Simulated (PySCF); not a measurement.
# C₉H₁₈N₃O₃PRh radical: open-shell or spin-flip excitations

Computed with PySCF 2.14.0 and routines of our own; the level stands in each step. Atoms count from 0.

### Step 1. The system as given

35 atoms, charge 0, multiplicity 2; geometry from: GFN2-xTB.

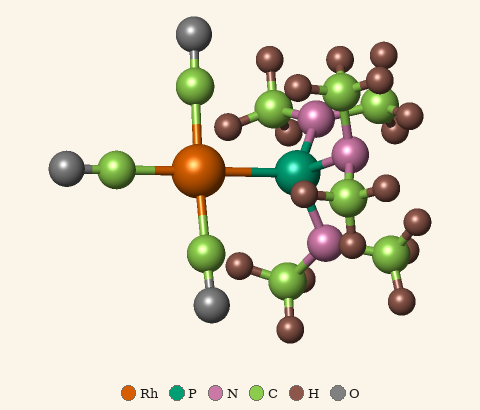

The starting geometry (rhodium orange, phosphorus teal, nitrogen pink, carbon green, hydrogen brown, oxygen grey); sticks join atoms by distance alone.

### Step 2. Open-shell or spin-flip excitations: unrestricted TDA BP86/def2-SVP Rh:def2-TZVP

What the job is given:

```
{"job": {"kind": "uabs", "xc": "BP86", "basis": {"default": "def2-SVP", "Rh": "def2-TZVP"}, "nstates": 15, "tda": true, "pol": false}, "charge": 0, "multiplicity": 2}
Rh    -0.251640    -0.117050    -2.371100
P     -0.024820    -0.031080    -0.105750
N     -1.458840     0.041380     0.798830
C     -2.512680    -0.890940     0.460760
C     -1.487620     0.451260     2.187020
N      1.052120    -1.144290     0.587270
C      0.977900    -2.520220     0.144650
C      1.541810    -1.008760     1.942770
N      0.700250     1.417000     0.432680
C     -0.096200     2.577960     0.060650
C      2.051460     1.568800    -0.087710
H     -2.350340    -1.264250    -0.556680
H     -2.536810    -1.747470     1.145450
H     -3.483670    -0.389290     0.503440
H     -2.404930     1.016200     2.378550
H     -1.471970    -0.407860     2.868050
H     -0.631380     1.086640     2.398200
H      1.985100    -2.930650     0.029500
H      0.465580    -2.559250    -0.823640
H      0.427950    -3.149640     0.854640
H      1.509400     0.036460     2.239630
H      2.577130    -1.359490     1.990730
H      0.951980    -1.600750     2.652750
H      0.330110     3.464880     0.531850
H     -0.106880     2.728030    -1.032140
H     -1.120830     2.450450     0.401550
H      2.050320     1.728640    -1.178620
H      2.519310     2.430430     0.391380
H      2.636280     0.678490     0.130500
C      1.483150    -0.803340    -2.495040
O      2.554680    -1.238940    -2.544650
C     -1.915330     0.722150    -2.220850
O     -2.947680     1.232510    -2.102990
C     -0.452300    -0.220920    -4.231740
O     -0.560630    -0.247100    -5.379940
```

Level: unrestricted TDA BP86/def2-SVP Rh:def2-TZVP, vertical, gas phase, core orbitals frozen in the response.

Started as:

```sh
OMP_NUM_THREADS=4 python excited_run.py task.json out
```

One launch serves the whole session: the jobs run in the order shown.

Q: Estimate the wall time and peak memory of this first job on 4 threads of Arm Neoverse V2, shared host.

About 5.4 min, with a peak of 2.1 GiB.
